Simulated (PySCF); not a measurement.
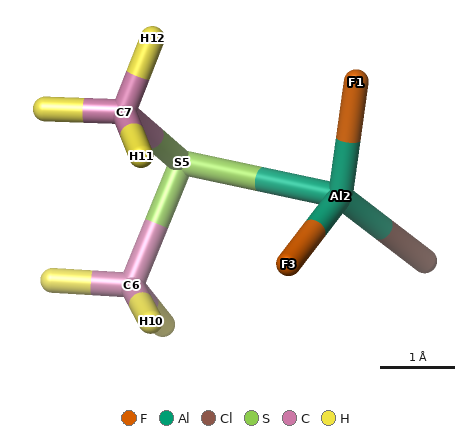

**Figure 1.** The starting structure (stick view, seen at a tilt; atoms are numbered from 1 in the order of the input). Sticks mark near contacts.

Run report: C₂H₆AlClF₂S, geometry relaxation

C₂H₆AlClF₂S, SMILES C[S+](C)[Al-]([F])([F])[Cl], computed with PBE0-D3(BJ)/ma-def2-SVP geometry optimisation, gas phase (PySCF 2.14.0).

The input:
```
{"job": {"xc": "PBE0", "basis": "ma-def2-SVP", "d3": "d3bj", "grid": 1, "kind": "geom"}, "charge": 0, "multiplicity": 1}
F     -1.399044    -0.473542    -0.415592
Al    -0.040111     0.227652     0.222662
F     -0.337709     1.777073     0.754254
Cl     1.840252    -0.311147    -0.321303
S     -0.353905    -0.785203     2.495051
C      0.612026     0.415741     3.458572
C     -2.018667    -0.097293     2.718627
H      1.654800     0.124156     3.381390
H      0.289203     0.365536     4.494165
H      0.477573     1.416819     3.059721
H     -2.050316     0.933392     2.376648
H     -2.691465    -0.702283     2.118805
H     -2.287434    -0.167907     3.768201
```

The first line tells a small driver script what to run in PySCF; the rest is the geometry in Å.

Machine: 1 CPU thread, shared host.

Run as:
```bash
OMP_NUM_THREADS=1 python <driver script> task.json out
```

What the program printed:
```
step   0  E = -1379.36423166  max force = 0.025232
step   1  E = -1379.36969256  max force = 0.003200
step   2  E = -1379.37001306  max force = 0.001355
step   3  E = -1379.37011616  max force = 0.001003
step   4  E = -1379.37013965  max force = 0.001485
step   5  E = -1379.37022134  max force = 0.000844
step   6  E = -1379.37031895  max force = 0.000806
step   7  E = -1379.37032553  max force = 0.000297
optimisation converged
```

Trajectory as extended XYZ (Å, eV, eV/Å), 8 frames, from step=0 to step=7:
```
13
Properties=species:S:1:pos:R:3:forces:R:3 step=0 energy=-37534.41257
F    -1.3990   -0.4735   -0.4156   -0.4622  -0.3306  -0.4783
Al   -0.0401    0.2276    0.2227   -1.0263  -0.2137   1.1628
F    -0.3377    1.7771    0.7542    0.0963   0.6746   0.0744
Cl    1.8402   -0.3111   -0.3213    1.2975  -0.3187  -0.4802
S    -0.3539   -0.7852    2.4950    0.0656   0.4879  -0.3300
C     0.6120    0.4157    3.4586   -0.2925  -0.4001  -0.2289
C    -2.0187   -0.0973    2.7186    0.4162  -0.2440   0.0113
H     1.6548    0.1242    3.3814    0.4307  -0.1277  -0.0124
H     0.2892    0.3655    4.4942   -0.0648  -0.0268   0.4326
H     0.4776    1.4168    3.0597   -0.0815   0.3848  -0.1957
H    -2.0503    0.9334    2.3767    0.0238   0.3939  -0.1405
H    -2.6915   -0.7023    2.1188   -0.2657  -0.2358  -0.2343
H    -2.2874   -0.1679    3.7682   -0.1372  -0.0437   0.4192
13
Properties=species:S:1:pos:R:3:forces:R:3 step=1 energy=-37534.56117
F    -1.5179   -0.6196   -0.4386    0.1292   0.1075   0.0868
Al   -0.1847    0.1236    0.2751    0.0207   0.1426  -0.1285
F    -0.3666    1.7566    0.6914   -0.0340  -0.1488  -0.1163
Cl    1.7618   -0.4212   -0.3594   -0.0778  -0.0113   0.0288
S    -0.3663   -0.7247    2.4828   -0.0695  -0.0686   0.1646
C     0.6955    0.4303    3.3793    0.0731   0.1049   0.0390
C    -2.0058   -0.0382    2.8274   -0.0724   0.0303  -0.0205
H     1.7354    0.1017    3.2414   -0.0507  -0.0181  -0.0390
H     0.4418    0.3916    4.4482    0.0040  -0.0278  -0.0440
H     0.5717    1.4483    2.9815   -0.0101  -0.0536   0.0066
H    -2.0439    1.0192    2.5259    0.0165  -0.0464   0.0178
H    -2.7209   -0.6168    2.2254    0.0243   0.0171   0.0239
H    -2.2411   -0.1517    3.8946    0.0467  -0.0278  -0.0191
13
Properties=species:S:1:pos:R:3:forces:R:3 step=2 energy=-37534.56989
F    -1.5484   -0.6062   -0.4448    0.0143  -0.0001   0.0118
Al   -0.2149    0.1273    0.2643    0.0017  -0.0052  -0.0223
F    -0.4165    1.7601    0.6432    0.0177  -0.0313  -0.0044
Cl    1.7304   -0.4410   -0.3507   -0.0647   0.0086   0.0331
S    -0.3926   -0.7306    2.4938    0.0132   0.0114  -0.0602
C     0.7280    0.4158    3.3298   -0.0103   0.0234   0.0697
C    -2.0085   -0.0190    2.8918    0.0083   0.0072  -0.0114
H     1.7525    0.0677    3.1387   -0.0273  -0.0044  -0.0252
H     0.5246    0.3816    4.4091    0.0299   0.0106  -0.0200
H     0.5961    1.4315    2.9311    0.0066  -0.0159   0.0205
H    -2.0326    1.0423    2.6072   -0.0097  -0.0160   0.0111
H    -2.7472   -0.5769    2.2999    0.0021   0.0163   0.0175
H    -2.2133   -0.1491    3.9632    0.0181  -0.0045  -0.0201
13
Properties=species:S:1:pos:R:3:forces:R:3 step=3 energy=-37534.57270
F    -1.6318   -0.6436   -0.4290   -0.0503  -0.0440  -0.0069
Al   -0.2903    0.1003    0.2452    0.0446  -0.0135   0.0404
F    -0.4846    1.7361    0.5990    0.0081   0.0516   0.0106
Cl    1.6458   -0.4822   -0.3752   -0.0048  -0.0026  -0.0062
S    -0.3950   -0.7189    2.4942   -0.0011   0.0159  -0.0396
C     0.7718    0.4181    3.2812   -0.0270  -0.0343  -0.0140
C    -1.9849    0.0096    2.9571    0.0243  -0.0206  -0.0040
H     1.7797    0.0593    3.0341    0.0066   0.0092  -0.0100
H     0.6227    0.3810    4.3680    0.0174   0.0051   0.0127
H     0.6290    1.4349    2.8916    0.0060   0.0121   0.0090
H    -2.0036    1.0748    2.6909   -0.0074   0.0119  -0.0023
H    -2.7517   -0.5279    2.3835   -0.0155   0.0042   0.0091
H    -2.1526   -0.1369    4.0321   -0.0009   0.0051   0.0012
13
Properties=species:S:1:pos:R:3:forces:R:3 step=4 energy=-37534.57333
F    -1.8352   -0.6975   -0.3595   -0.0621  -0.0384  -0.0208
Al   -0.4701    0.0725    0.2292    0.0169  -0.0113   0.0493
F    -0.6422    1.7177    0.5390   -0.0063   0.0764   0.0208
Cl    1.4431   -0.5324   -0.4311    0.0722  -0.0224  -0.0678
S    -0.4233   -0.7047    2.4850    0.0072   0.0008   0.0216
C     0.8719    0.3752    3.1412   -0.0478  -0.0478  -0.0352
C    -1.9218    0.0867    3.1117    0.0068  -0.0315  -0.0117
H     1.8235   -0.0122    2.7561    0.0336   0.0049  -0.0064
H     0.8637    0.3204    4.2368    0.0063  -0.0029   0.0301
H     0.7197    1.4042    2.7906    0.0027   0.0306   0.0002
H    -1.9159    1.1581    2.8743    0.0035   0.0312  -0.0142
H    -2.7656   -0.3978    2.6033   -0.0281  -0.0060   0.0030
H    -1.9953   -0.0837    4.1930   -0.0050   0.0164   0.0310
13
Properties=species:S:1:pos:R:3:forces:R:3 step=5 energy=-37534.57556
F    -1.8957   -0.7110   -0.3342   -0.0212  -0.0017  -0.0112
Al   -0.5167    0.0605    0.2245   -0.0012   0.0035   0.0434
F    -0.6705    1.7103    0.5288   -0.0070   0.0274   0.0074
Cl    1.3811   -0.5589   -0.4734    0.0409  -0.0165  -0.0368
S    -0.4429   -0.7019    2.4868    0.0146  -0.0066   0.0168
C     0.8960    0.3428    3.1099   -0.0257  -0.0170  -0.0324
C    -1.9029    0.1304    3.1501   -0.0085  -0.0156  -0.0040
H     1.8249   -0.0498    2.6764    0.0189   0.0011  -0.0001
H     0.9347    0.2676    4.2040   -0.0025  -0.0083   0.0156
H     0.7473    1.3816    2.7863    0.0017   0.0149  -0.0002
H    -1.8814    1.1994    2.9008    0.0091   0.0129  -0.0169
H    -2.7748   -0.3397    2.6764   -0.0161  -0.0080   0.0011
H    -1.9448   -0.0259    4.2356   -0.0029   0.0141   0.0174
13
Properties=species:S:1:pos:R:3:forces:R:3 step=6 energy=-37534.57821
F    -1.8692   -0.6448   -0.3502    0.0222   0.0344   0.0116
Al   -0.4788    0.0964    0.2293   -0.0203  -0.0047  -0.0250
F    -0.6109    1.7445    0.5666    0.0045  -0.0415   0.0007
Cl    1.4079   -0.5369   -0.4985   -0.0210   0.0089   0.0261
S    -0.4572   -0.7151    2.4761    0.0107   0.0015   0.0036
C     0.8795    0.3018    3.1450    0.0222   0.0307  -0.0077
C    -1.9204    0.1334    3.1143   -0.0165   0.0247   0.0066
H     1.8139   -0.0787    2.7102   -0.0133  -0.0034   0.0057
H     0.9083    0.1944    4.2376   -0.0112  -0.0126  -0.0119
H     0.7397    1.3519    2.8529    0.0009  -0.0112   0.0026
H    -1.9014    1.1944    2.8284    0.0087  -0.0175  -0.0009
H    -2.7941   -0.3540    2.6609    0.0106  -0.0091  -0.0025
H    -1.9585    0.0167    4.2057    0.0026  -0.0001  -0.0089
13
Properties=species:S:1:pos:R:3:forces:R:3 step=7 energy=-37534.57839
F    -1.8803   -0.6198   -0.3502    0.0073   0.0100   0.0003
Al   -0.4837    0.1055    0.2316    0.0017  -0.0034  -0.0128
F    -0.6090    1.7511    0.5795    0.0041  -0.0150   0.0043
Cl    1.4026   -0.5282   -0.4957   -0.0153   0.0027   0.0107
S    -0.4542   -0.7186    2.4733   -0.0049   0.0011  -0.0061
C     0.8823    0.2985    3.1421    0.0110   0.0134   0.0112
C    -1.9191    0.1271    3.1127   -0.0024   0.0096   0.0038
H     1.8168   -0.0832    2.7090   -0.0083  -0.0034   0.0004
H     0.9080    0.1883    4.2344   -0.0016  -0.0017  -0.0085
H     0.7435    1.3487    2.8510   -0.0015  -0.0040  -0.0003
H    -1.9035    1.1863    2.8213    0.0008  -0.0064   0.0011
H    -2.7908   -0.3670    2.6625    0.0063  -0.0014   0.0005
H    -1.9546    0.0151    4.2045    0.0028  -0.0015  -0.0046
```

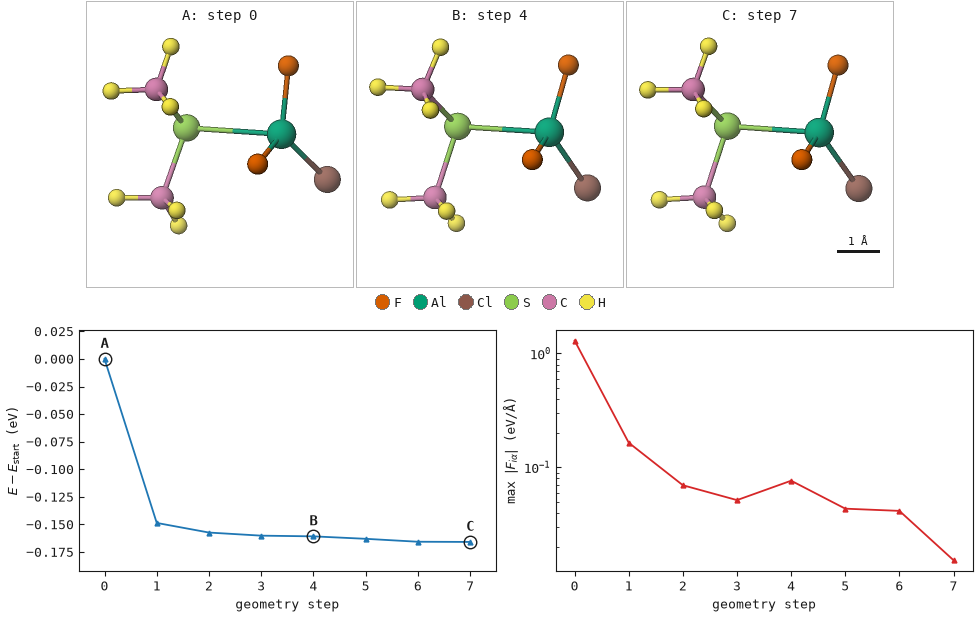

**Figure 2.** Frames of the relaxation (ball-and-stick view, seen at a tilt) above the curves, on which the letters mark them (steps are counted from 0).

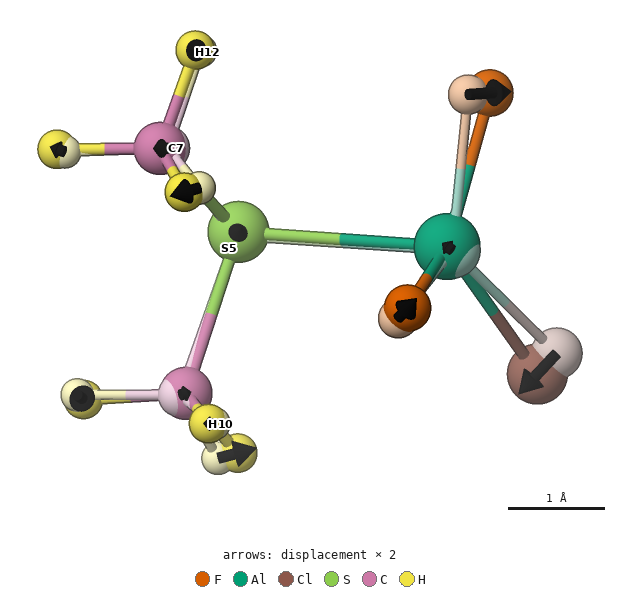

**Figure 3.** Start (faint) and end (solid) with the displacements as black arrows, magnified 2 times (ball-and-stick view, seen at a tilt). The two geometries are laid on each other by the best rigid fit. The largest moves after the best rigid fit, 0.30 Å, are those of F1 and Cl4. Largest moves by element: Cl 0.30 Å, F 0.30 Å, H 0.22 Å, S 0.11 Å, C 0.10 Å, Al 0.07 Å. Among the contacts that change: Al2–S5 2.508 → 2.389 Å, Al2–Cl4 2.030 → 2.119 Å, Al2–F3 1.665 → 1.687 Å, F1–Al2 1.657 → 1.678 Å. Among the angles that change: F1–Al2–S5 94.3° → 100.8°, Al2–S5–C7 94.2° → 99.2°, F3–Al2–S5 93.7° → 98.3°. After 7 geometry steps the energy has fallen by 0.166 eV. Largest force component: 1.3 eV/Å at the start, 0.015 eV/Å at the end. (Atoms are counted from 1 in the order of the input.)

Key numbers:

```json
{"quantity": "outcome", "value": "converged"}
{"quantity": "total energy", "value": "−1379.370326 hartree"}
{"quantity": "dipole moment", "value": "6.28 D"}
{"quantity": "point group", "value": "C1"}
{"quantity": "wall time", "value": "96 s"}
{"quantity": "peak memory", "value": "0.68 GiB"}
```

Hardware: one thread of Arm Neoverse V1. The machine was shared with other jobs.
